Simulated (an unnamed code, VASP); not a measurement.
**Ge (Ge(110)) in two plane-wave programs**

Wanted: the spread between two codes on one cell, functional and k mesh. The structure shown is the end of the VASP relaxation below.

Main program and level: unnamed code; plane waves, with VASP 6.6.1 beside it; single point at PBE.

**1. The structure**

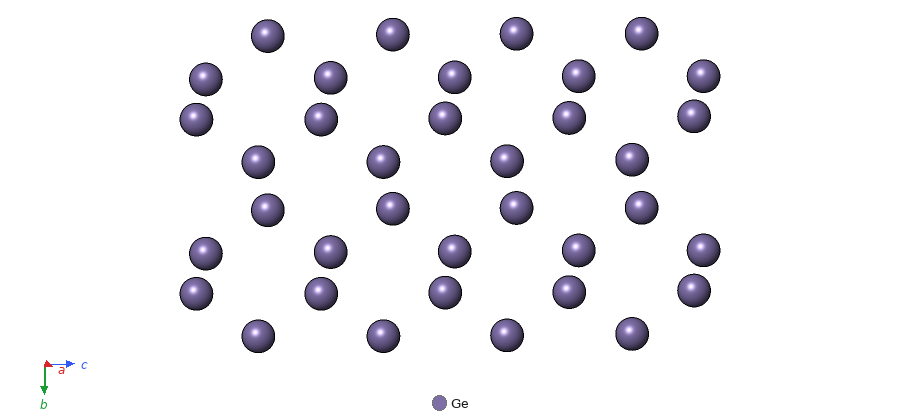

The starting structure, seen from the side, with the c axis across the page (germanium purple). 1×2×1 cells are drawn.

The cell holds 18 atoms: 18 Ge. Its edges and angles: a = 4.052 Å, b = 5.731 Å, c = 32.458 Å, α = 90.0°, β = 90.0°, γ = 90.0°. It derives from Ge. As first built, before any earlier steps moved the atoms: 9 layers, strained by -1 % in the plane. Vacuum lies along c.

**2. VASP: relaxation, PBE**

This run makes the geometry at which the two programs are then compared.

Lines of VASP's logs that name or quote its potential files are left out.

File INCAR:

```
SYSTEM = Ge
PREC = Normal
ENCUT = 320
EDIFF = 1E-05
NELM = 120
ISMEAR = 0
SIGMA = 0.03
LREAL = Auto
ALGO = Fast
GGA = PE
NBANDS = 54
LORBIT = 11
LWAVE = .FALSE.
LCHARG = .FALSE.
KPAR = 2
NCORE = 2
IBRION = 2
NSW = 60
ISIF = 2
EDIFFG = -0.03
POTIM = 0.4
MAXMIX = 40
IDIPOL = 3
LDIPOL = .TRUE.
DIPOL = 0.5 0.5 0.5
```

File POSCAR:

```
Ge
1.0
    4.0524922713      0.0000000000      0.0000000000
    0.0000000000      5.7310895316      0.0000000000
    0.0000000000      0.0000000000     32.4582320272
Ge
18
Direct
    0.7500000000      0.3750000000      0.7535294000
    0.2500000000      0.6250000000      0.7535294000
    0.2500000000      0.8750000000      0.6901470500
    0.7500000000      0.1250000000      0.6901470500
    0.7500000000      0.3750000000      0.6267647000
    0.2500000000      0.6250000000      0.6267647000
    0.2500000000      0.8750000000      0.5633823500
    0.7500000000      0.1250000000      0.5633823500
    0.7500000000      0.3750000000      0.5000000000
    0.2500000000      0.6250000000      0.5000000000
    0.2500000000      0.8750000000      0.4366176500
    0.7500000000      0.1250000000      0.4366176500
    0.7500000000      0.3750000000      0.3732353000
    0.2500000000      0.6250000000      0.3732353000
    0.2500000000      0.8750000000      0.3098529500
    0.7500000000      0.1250000000      0.3098529500
    0.7500000000      0.3750000000      0.2464706000
    0.2500000000      0.6250000000      0.2464706000
```

File KPOINTS:

```
Automatic mesh
0
Gamma
6 4 1
0 0 0
```

PAW data sets: Ge (PBE family, release 64).

Command:

```sh
$ mpirun -np 4 vasp_std
```

Numbers of over 12 decimals in the logs are rounded to 6 here.

Output:

```text
[banner, memory and clock lines left out]
running    4 mpi-ranks, on    1 nodes
 distrk:  each k-point on    2 cores,    2 groups
 distr:  one band on    2 cores,    1 groups

 POSCAR found type information on POSCAR Ge
 POSCAR found :  1 types and      18 ions
 LDA part: xc-table for (Slater+PW92), standard interpolation
 POSCAR, INCAR and KPOINTS ok, starting setup
 FFT: planning ... GRIDC
 FFT: planning ... GRID_SOFT
 FFT: planning ... GRID
 WAVECAR not read
 entering main loop
       N       E                     dE             d eps       ncg     rms          rms(c)
DAV:   1     0.282304227107E+03    0.28230E+03   -0.18296E+04  1296   0.685E+02
DAV:   2    -0.456523889665E+02   -0.32796E+03   -0.31690E+03  1748   0.146E+02
DAV:   3    -0.768237587462E+02   -0.31171E+02   -0.30533E+02  1592   0.471E+01
DAV:   4    -0.778319048791E+02   -0.10081E+01   -0.10017E+01  1768   0.898E+00
DAV:   5    -0.778553819797E+02   -0.23477E-01   -0.23459E-01  1696   0.129E+00    0.810E+00
RMM:   6    -0.773861308390E+02    0.46925E+00   -0.30111E-01  1296   0.136E+00    0.487E+00
RMM:   7    -0.776497622560E+02   -0.26363E+00   -0.78035E-01  1321   0.201E+00    0.187E+00
RMM:   8    -0.771275158128E+02    0.52225E+00   -0.20667E-01  1329   0.105E+00    0.365E-01
RMM:   9    -0.771331241159E+02   -0.56083E-02   -0.40981E-02  1356   0.488E-01    0.221E-01
RMM:  10    -0.771322541526E+02    0.86996E-03   -0.53967E-03  1336   0.225E-01    0.785E-02
RMM:  11    -0.771327371460E+02   -0.48299E-03   -0.16698E-03  1332   0.126E-01    0.335E-02
RMM:  12    -0.771329356093E+02   -0.19846E-03   -0.88126E-04  1315   0.764E-02    0.185E-02
RMM:  13    -0.771331502667E+02   -0.21466E-03   -0.27867E-04  1314   0.382E-02    0.980E-03
RMM:  14    -0.771333645976E+02   -0.21433E-03   -0.10448E-04  1107   0.226E-02    0.470E-03
RMM:  15    -0.771334457959E+02   -0.81198E-04   -0.47223E-05   960   0.135E-02    0.289E-03
RMM:  16    -0.771334750036E+02   -0.29208E-04   -0.14251E-05   897   0.677E-03    0.181E-03
RMM:  17    -0.771335340671E+02   -0.59063E-04   -0.58221E-06   779   0.467E-03    0.111E-03
RMM:  18    -0.771335640522E+02   -0.29985E-04   -0.22499E-06   554   0.298E-03    0.750E-04
RMM:  19    -0.771335786112E+02   -0.14559E-04   -0.88836E-07   473   0.250E-03    0.330E-04
RMM:  20    -0.771335884882E+02   -0.98770E-05   -0.69244E-07   471   0.244E-03
   1 F= -.77133588E+02 E0= -.77129423E+02  d E =-.771336E+02
[... from here on, the cycles between the ionic steps are left out ...]
   2 F= -.77152291E+02 E0= -.77148030E+02  d E =-.187024E-01
   3 F= -.77156365E+02 E0= -.77152033E+02  d E =-.227765E-01
   4 F= -.77156430E+02 E0= -.77152103E+02  d E =-.228420E-01
  10 F= -.77162027E+02 E0= -.77158070E+02  d E =-.161510E-02
  11 F= -.77160895E+02 E0= -.77157125E+02  d E =-.482776E-03
  12 F= -.77162180E+02 E0= -.77158262E+02  d E =-.176821E-02
  13 F= -.77162524E+02 E0= -.77158605E+02  d E =-.343591E-03
  14 F= -.77163390E+02 E0= -.77159476E+02  d E =-.120992E-02
  15 F= -.77163985E+02 E0= -.77160111E+02  d E =-.180448E-02
  16 F= -.77164765E+02 E0= -.77160842E+02  d E =-.780527E-03
  17 F= -.77166452E+02 E0= -.77162385E+02  d E =-.246742E-02
  18 F= -.77166475E+02 E0= -.77162100E+02  d E =-.248982E-02
  19 F= -.77166967E+02 E0= -.77162773E+02  d E =-.298193E-02
  20 F= -.77167803E+02 E0= -.77163583E+02  d E =-.836361E-03
 trial-energy change:   -0.000836  1 .order   -0.000765   -0.000988   -0.000541
 step:   1.4735(harm=  2.1756)  dis= 0.00422  next Energy=   -77.167946 (dE=-0.979E-03)
 bond charge predicted
       N       E                     dE             d eps       ncg     rms          rms(c)
DAV:   1    -0.771679524220E+02   -0.15011E-03   -0.54526E-03  1468   0.221E-01    0.709E-02
RMM:   2    -0.771679825593E+02   -0.30137E-04   -0.32049E-04  1290   0.521E-02    0.663E-02
RMM:   3    -0.771680033559E+02   -0.20797E-04   -0.57040E-05  1029   0.215E-02    0.698E-02
RMM:   4    -0.771679941666E+02    0.91893E-05   -0.10037E-05   799   0.888E-03
  21 F= -.77167994E+02 E0= -.77163769E+02  d E =-.102726E-02
 curvature:  -1.90 expect dE=-0.595E-03 dE for cont linesearch -0.107E-03
 trial: gam=-0.17243 g(F)=  0.313E-03 g(S)=  0.000E+00 ort = 0.388E-03 (trialstep = 0.108E+01)
 search vector abs. value=  0.259E-03
 reached required accuracy - stopping structural energy minimisation
```

OUTCAR, selected parts (step 2):

```text
ion  position               nearest neighbor table
   1  0.750  0.375  0.754-   2 2.48   2 2.48   4 2.51
   2  0.250  0.625  0.754-   1 2.48   1 2.48   3 2.51
   3  0.250  0.875  0.690-   4 2.48   4 2.48   6 2.51   2 2.51
   4  0.750  0.125  0.690-   3 2.48   3 2.48   5 2.51   1 2.51
   5  0.750  0.375  0.627-   6 2.48   6 2.48   4 2.51   8 2.51
   6  0.250  0.625  0.627-   5 2.48   5 2.48   3 2.51   7 2.51
   7  0.250  0.875  0.563-   8 2.48   8 2.48  10 2.51   6 2.51
   8  0.750  0.125  0.563-   7 2.48   7 2.48   9 2.51   5 2.51
   9  0.750  0.375  0.500-  10 2.48  10 2.48  12 2.51   8 2.51
  10  0.250  0.625  0.500-   9 2.48   9 2.48  11 2.51   7 2.51
  11  0.250  0.875  0.437-  12 2.48  12 2.48  10 2.51  14 2.51
  12  0.750  0.125  0.437-  11 2.48  11 2.48   9 2.51  13 2.51
  13  0.750  0.375  0.373-  14 2.48  14 2.48  16 2.51  12 2.51
  14  0.250  0.625  0.373-  13 2.48  13 2.48  15 2.51  11 2.51
  15  0.250  0.875  0.310-  16 2.48  16 2.48  18 2.51  14 2.51
  16  0.750  0.125  0.310-  15 2.48  15 2.48  17 2.51  13 2.51
  17  0.750  0.375  0.246-  18 2.48  18 2.48  16 2.51
  18  0.250  0.625  0.246-  17 2.48  17 2.48  15 2.51

  LATTYP: Found a simple orthorhombic cell.
 ALAT       =     4.0524922713
 B/A-ratio  =     1.4142135624
 C/A-ratio  =     8.0094494583

 Subroutine GETGRP returns: Found  8 space group operations
 (whereof  4 operations were pure point group operations)

The static configuration has the point symmetry C_2h.
 The point group associated with its full space group is D_2h.

 Found     12 irreducible k-points:

   k-points           NKPTS =     12   k-points in BZ     NKDIM =     12   number of bands    NBANDS=     54

   dimension x,y,z NGX =    18 NGY =   28 NGZ =  144
   dimension x,y,z NGXF=    36 NGYF=   56 NGZF=  288

   ENCUT  =  320.0 eV  23.52 Ry    4.85 a.u.   5.91  8.36 47.34*2*pi/ulx,y,z

   NELECT =      72.0000    total number of electrons

 k-points in reciprocal lattice and weights: Automatic mesh
   0.00000000  0.00000000  0.00000000       0.042
   0.16666667  0.00000000  0.00000000       0.083
   0.33333333  0.00000000  0.00000000       0.083
   0.50000000  0.00000000  0.00000000       0.042
   0.00000000  0.25000000  0.00000000       0.083
   0.16666667  0.25000000  0.00000000       0.167
   0.33333333  0.25000000  0.00000000       0.167
   0.50000000  0.25000000  0.00000000       0.083
   0.00000000  0.50000000  0.00000000       0.042
   0.16666667  0.50000000  0.00000000       0.083
   0.33333333  0.50000000  0.00000000       0.083
   0.50000000  0.50000000  0.00000000       0.042

 dipolmoment           0.000000      0.000000      0.000000 electrons x Angstroem

 average (electrostatic) potential at core
       1 -36.5892       2 -36.5892       3 -36.8394       4 -36.8394       5 -36.8858
       6 -36.8858       7 -36.8503       8 -36.8503       9 -36.8765      10 -36.8765
      11 -36.8503      12 -36.8503      13 -36.8858      14 -36.8858      15 -36.8394
      16 -36.8394      17 -36.5892      18 -36.5892

 E-fermi :  -0.3329

 k-point     1 :       0.0000    0.0000    0.0000
  band No.  band energies     occupation
    ...
     29      -1.3846      2.00000
     30      -1.2477      2.00000
     31      -1.0121      2.00000
     32      -0.8955      2.00000
     33      -0.4778      2.00000
     34      -0.1655      0.00000
     35      -0.0890      0.00000
     36      -0.0624      0.00000
     37       0.1264      0.00000
     38       0.3752      0.00000
    ...

 k-point     2 :       0.1667    0.0000    0.0000
  band No.  band energies     occupation
    ...
     32      -1.5276      2.00000
     33      -1.2124      2.00000
     34      -1.1069      2.00000
     35      -0.3730      1.94139
     36      -0.3306      0.91448
     37      -0.0616      0.00000
     38       0.4684      0.00000
     39       1.3097      0.00000
     40       1.6546      0.00000
     41       1.6752      0.00000
    ...

 k-point     3 :       0.3333    0.0000    0.0000
  band No.  band energies     occupation
    ...
     32      -2.3084      2.00000
     33      -2.1248      2.00000
     34      -1.5253      2.00000
     35      -0.7186      2.00000
     36      -0.6587      2.00000
     37      -0.1007      0.00000
     38       0.1543      0.00000
     39       0.8702      0.00000
     40       0.9765      0.00000
     41       1.5443      0.00000
    ...

  Total        3.7271567      0.4408919      0.6909870      0.0000000      0.0000000      0.0000000
  in kB        7.9214372      0.9370406      1.4685752      0.0000000      0.0000000      0.0000000
  external PRESSURE =       3.4423510 kB  Pullay stress =       0.0000000 kB

  energy-cutoff  :      320.00
  volume of cell :      753.85
      direct lattice vectors                 reciprocal lattice vectors
     4.052492271  0.000000000  0.000000000     0.246761729  0.000000000  0.000000000
     0.000000000  5.731089532  0.000000000     0.000000000  0.174486892  0.000000000
     0.000000000  0.000000000 32.458232027     0.000000000  0.000000000  0.030808825

 POSITION                                       TOTAL-FORCE (eV/Angst)
 -----------------------------------------------------------------------------------
      3.03937      2.16267     24.50730         0.000000      0.008345     -0.007699
      1.01312      3.56842     24.50730        -0.000000     -0.008345     -0.007699
      1.01312      4.98163     22.44681         0.000000      0.022827      0.017751
      3.03937      0.74946     22.44681         0.000000     -0.022827      0.017751
      3.03937      2.13681     20.35510         0.000000     -0.019082      0.014278
      1.01312      3.59428     20.35510        -0.000000      0.019082      0.014278
      1.01312      5.00367     18.28601         0.000000      0.017757      0.002027
      3.03937      0.72742     18.28601        -0.000000     -0.017757      0.002027
      3.03937      2.14731     16.22912         0.000000     -0.018741      0.000000
      1.01312      3.58378     16.22912         0.000000      0.018741      0.000000
      1.01312      5.00367     14.17222         0.000000      0.017757     -0.002027
      3.03937      0.72742     14.17222         0.000000     -0.017757     -0.002027
      3.03937      2.13681     12.10313         0.000000     -0.019082     -0.014278
      1.01312      3.59428     12.10313        -0.000000      0.019082     -0.014278
      1.01312      4.98163     10.01142         0.000000      0.022827     -0.017751
      3.03937      0.74946     10.01142         0.000000     -0.022827     -0.017751
      3.03937      2.16267      7.95093         0.000000      0.008345      0.007699
      1.01312      3.56842      7.95093         0.000000     -0.008345      0.007699
 -----------------------------------------------------------------------------------
    total drift:                                0.000000     -0.000000      0.000000

  FREE ENERGIE OF THE ION-ELECTRON SYSTEM (eV)
  ---------------------------------------------------
  free  energy   TOTEN  =       -77.1679941666 eV

  energy  without entropy=      -77.1595447887  energy(sigma->0) =      -77.16376948

 reached required accuracy - stopping structural energy minimisation

 vacuum level on the upper side and lower side of the slab         4.433         4.433

 total charge
# of ion       s       p       d       tot
------------------------------------------
    1        1.196   1.082   0.042   2.320
    2        1.196   1.082   0.042   2.320
    3        1.164   1.145   0.053   2.363
    4        1.164   1.145   0.053   2.363
    5        1.152   1.179   0.053   2.385
    6        1.152   1.179   0.053   2.385
    7        1.144   1.197   0.053   2.394
    8        1.144   1.197   0.053   2.394
    9        1.141   1.202   0.055   2.398
   10        1.141   1.202   0.055   2.398
   11        1.144   1.197   0.053   2.394
   12        1.144   1.197   0.053   2.394
   13        1.152   1.179   0.053   2.385
   14        1.152   1.179   0.053   2.385
   15        1.164   1.145   0.053   2.363
   16        1.164   1.145   0.053   2.363
   17        1.196   1.082   0.042   2.320
   18        1.196   1.082   0.042   2.320
--------------------------------------------------
tot         20.904  20.821   0.917  42.642

[... 3 further parts left out ...]
```

CONTCAR:

```
Ge
   1.00000000000000
     4.0524922713000002    0.0000000000000000    0.0000000000000000
     0.0000000000000000    5.7310895316000003    0.0000000000000000
     0.0000000000000000    0.0000000000000000   32.4582320271999976
  Ge
    18
Direct
     0.7500000000000000    0.3773582208755529    0.7550411422417753
     0.2500000000000000    0.6226417791244468    0.7550411422417753
     0.2500000000000000    0.8692288466375273    0.6915599529882007
     0.7500000000000000    0.1307711533624725    0.6915599529882007
     0.7500000000000000    0.3728455134364337    0.6271168643753926
     0.2500000000000000    0.6271544865635664    0.6271168643753926
     0.2500000000000000    0.8730740347415056    0.5633706273723759
     0.7500000000000000    0.1269259652584943    0.5633706273723759
     0.7500000000000000    0.3746776491081771    0.5000000000000000
     0.2500000000000000    0.6253223508918226    0.5000000000000000
     0.2500000000000000    0.8730740347415056    0.4366293726276243
     0.7500000000000000    0.1269259652584943    0.4366293726276243
     0.7500000000000000    0.3728455134364337    0.3728831356246076
     0.2500000000000000    0.6271544865635664    0.3728831356246076
     0.2500000000000000    0.8692288466375273    0.3084400470117997
     0.7500000000000000    0.1307711533624725    0.3084400470117997
     0.7500000000000000    0.3773582208755529    0.2449588577582246
     0.2500000000000000    0.6226417791244468    0.2449588577582246
```

(Continued in part 2 of 2.)

[Lines on the potential files, build, host, timing and source positions are cut from VASP's logs without a mark.]

[Logs are printed without paths, hosts, clocks, repeated set-up lines and the standing remarks that a program may print on its own settings, such as how far it seeks lower states.]

[Hosts, paths, dates, database ids (printed as entryN), source tags and the programs' standing remarks are cut or masked in the printed files.]
